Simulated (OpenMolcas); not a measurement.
# Vibrational levels from the curve calculation of BF

- system: BF (13768-60-0), SMILES [B]F
- method: CASPT2/ANO-R1, sfX2C (OpenMolcas 26.06)

The geometry comes from this level: PBE0-D4/def2-TZVP.

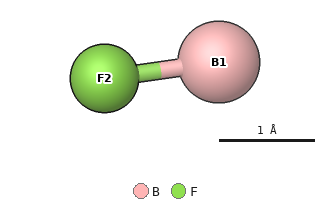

The input geometry (ball-and-stick view, seen at a tilt; atoms are numbered from 1 in the order of the input).

Input file
```
* BF CASPT2
>>> EXPORT MOLCAS_PRINT=2
&VIBROT
ROVIBRATIONAL
ATOMS=0 B 0 F
POTENTIAL
1.90862 -124.34390071
2.00500 -124.40566269
2.10138 -124.44663379
2.19586 -124.47185982
2.29224 -124.48630798
2.38672 -124.49228746
2.48310 -124.49225218
2.57759 -124.48782780
2.67396 -124.48009793
2.79302 -124.46747582
2.93663 -124.44946677
3.10293 -124.42677126
3.46009 -124.37760275
4.05724 -124.30795814
4.77345 -124.25306663
5.72776 -124.21959404
7.16017 -124.20790676
Plot=1.91 7.16 0.1
GRID=199
RANGE=1.909 7.160
VIBRATIONS=3
ROTATIONS=0 3
ORBITAL=0
```

Run as:
```bash
export MOLCAS_MEM=1860
pymolcas step4.input > step4.log
```

Log
```
--- Start Module: vibrot ---

                                              &VIBROT

                       available to each process: 1.9 GB of memory, 1 thread

 Vibration-Rotation spectrum for the BF   molecule.

 Rotational quantum number range   0  3
 Electronic angular momentum       0
 Vibrational quantum number range  0  2
 Mass of atom  11 B    20068.735983 au
 Mass of atom  19 F    34631.970383 au
 Reduced mass          12705.866457 au

 Statistics for numerical integration
 Number of steps           199
 Step length               0.006676
 Radial integration range  1.909000  7.160000 au
 logarithmic range         0.646580  1.968510

 Spectroscopic constants will be computed
 Matrix elements of operators will not be computed

 Potential read from input
       R(au)     E(au)
     1.908620 -124.343901
     2.005000 -124.405663
     2.101380 -124.446634
     2.195860 -124.471860
     2.292240 -124.486308
     2.386720 -124.492287
     2.483100 -124.492252
     2.577590 -124.487828
     2.673960 -124.480098
     2.793020 -124.467476
     2.936630 -124.449467
     3.102930 -124.426771
     3.460090 -124.377603
     4.057240 -124.307958
     4.773450 -124.253067
     5.727760 -124.219594
     7.160170 -124.207907
 A plot file of the potential will be generated
 Generating plot file:VIBPLT0

 Scaling parameter for potential:    1.000000

 extremum points
                        R(au)         Value
 Min point         2.432967   -124.492931
 Extrapolated value at infinity  -124.197673

 Eigenstates

  Vib. q.n.   Rot. q.n.    Energy
      0           0      0.003342
      1           0      0.009956
      2           0      0.016487
      0           1      0.003355
      1           1      0.009969
      2           1      0.016500
      0           2      0.003381
      1           2      0.009996
      2           2      0.016526
      0           3      0.003421
      1           3      0.010035
      2           3      0.016565

     Rotational constants for vibrational quantum number  0
     B= 1.451742E+00 cm-1     D= 5.736655E-06 cm-1
     Observed and computed term values (cm-1)
       1        2.903460E+00        2.903460E+00        4.765108E-10
       2        8.710243E+00        8.710243E+00       -2.647376E-10
       3        1.742007E+01        1.742007E+01        5.293543E-11

     Rotational constants for vibrational quantum number  1
     B= 1.437244E+00 cm-1     D= 5.717126E-06 cm-1
     Observed and computed term values (cm-1)
       1        2.874465E+00        2.874465E+00        9.121015E-11
       2        8.623259E+00        8.623259E+00       -5.065282E-11
       3        1.724611E+01        1.724611E+01        1.015721E-11

     Rotational constants for vibrational quantum number  2
     B= 1.422825E+00 cm-1     D= 5.679860E-06 cm-1
     Observed and computed term values (cm-1)
       1        2.845627E+00        2.845627E+00        5.738645E-10
       2        8.536744E+00        8.536744E+00       -3.188116E-10
       3        1.707308E+01        1.707308E+01        6.379608E-11

     Rotational constants B(nv) and D(nv) in cm-1
       1        1.451742E+00        5.736655E-06
       2        1.437244E+00        5.717126E-06
       3        1.422825E+00        5.679860E-06

     Spectroscopic constants De= 5.753809E-06 cm-1  Betae=-2.839732E-08 cm-1
     Observed and computed D values
       0        5.736655E-06        5.739611E-06       -2.956081E-09
       1        5.717126E-06        5.711213E-06        5.912162E-09
       2        5.679860E-06        5.682816E-06       -2.956081E-09

     Spectroscopic constants Be,Alphae and Gammae
     Be= 1.459020E+00 cm-1    Alphae= 1.457583E-02 cm-1    Gammae= 3.913495E-05
     Observed and computed B values
       0        1.451742E+00        1.451742E+00       -3.108624E-15
       1        1.437244E+00        1.437244E+00       -9.325873E-15
       2        1.422825E+00        1.422825E+00       -1.754152E-14

     Vibrational constants we  = 1.471992E+03 cm-1
                           wexe=-1.060625E+01 cm-1
                           weye= 3.038524E-01 cm-1
     Observed and computed band origins
       0        7.333826E+02        7.333826E+02       -5.331913E-11
       1        2.185150E+03        2.185150E+03       -2.205525E-10
       2        3.618440E+03        3.618440E+03       -4.979483E-10

     Spectroscopic constants for B F

     Range of J-values used in fit  0  3
     Range of v-values used in fit  0  2

     Re(a)                 1.2875
     De(ev)                8.0344
     D0(ev)                7.9435
     we(cm-1)        1.471992E+03
     wexe(cm-1)     -1.060625E+01
     weye(cm-1)      3.038524E-01
     Be(cm-1)        1.459020E+00
     Alphae(cm-1)    1.457583E-02
     Gammae(cm-1)    3.913495E-05
     Dele(cm-1)      5.753809E-06
     Betae(cm-1)    -2.839732E-08

     Max deviation in term values is  8.52E-07 cm(-1)

     Term values(observed and computed) in cm(-1)

 J-value         0                     1                     2                     3

 v-value
     0    733.38    733.38      736.29    736.29      742.09    742.09      750.80    750.80
     1   2185.15   2185.15     2188.02   2188.02     2193.77   2193.77     2202.40   2202.40
     2   3618.44   3618.44     3621.29   3621.29     3626.98   3626.98     3635.51   3635.51

     observed G-values in cm(-1)

     v      G(v)     deltaG(v+1/2)
     0     733.38
                       1451.77
     1    2185.15
                       1433.29
     2    3618.44
--- Stop Module: vibrot /rc=_RC_ALL_IS_WELL_ ---

.##################.
.# Happy landing! #.
.##################.

    Timing: Wall=0.04 User=0.02 System=0.02
```

Key numbers

```json
{"quantity": "outcome", "value": "converged"}
{"quantity": "total energy", "value": "−124.492931 hartree"}
{"quantity": "hardware", "value": "1 thread of Intel Xeon @ 2.50GHz (Skylake/Cascade Lake), 96 GiB of memory available, shared host"}
{"quantity": "peak memory", "value": "0.085 GiB"}
```

Cost: the OpenMolcas run behind this (2 atoms in its input) took 0.38 s of wall time on one thread of Intel Xeon Platinum 8259CL (Skylake/Cascade Lake). The machine was shared with other jobs.
